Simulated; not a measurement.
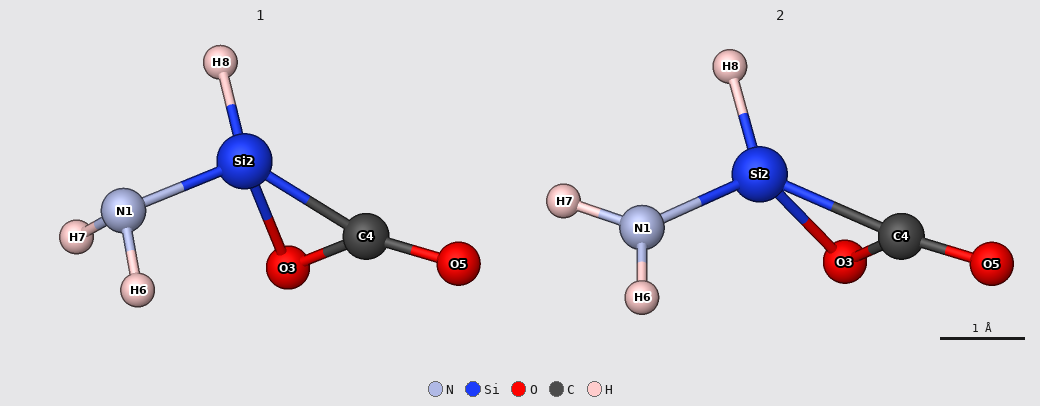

Two geometries of CH3NO2Si (coarse preliminary run), drawn at one scale. One is the start of a relaxation, the other its converged end. The picture is a ball-and-stick view, seen at a tilt.

The calculation used an electronic-structure code, RKS PBE-D4/def2-SVP. Set-up: force threshold 0.03 eV/Å; at most 200 steps.

Which of the two is the end point?

Answer. Structure 2 is the relaxed one. The start comes from a force field. H7 moves most after the best rigid fit: 0.76 Å. Largest moves by element: H 0.76 Å, O 0.51 Å, Si 0.33 Å, N 0.23 Å, C 0.22 Å. Among the contacts that change: Si2–C4 1.734 → 1.855 Å, O3–C4 1.279 → 1.375 Å, N1–H6 1.079 → 1.021 Å, N1–Si2 1.655 → 1.707 Å. Among the angles between lasting bonds that change: N1–Si2–O3 101.7° → 119.8°, Si2–C4–O5 147.0° → 163.2°, Si2–N1–H6 108.9° → 123.4°. The energy falls by 29.3 kcal/mol in 10 accepted moves (11 points after the start). The largest force component goes from 5.6 to 0.023 eV/Å. The line search rejected the trial step at point 10 of the run, counted from 0. Cost: 15 s on 2 threads of Intel Xeon Platinum 8488C, on a shared host.
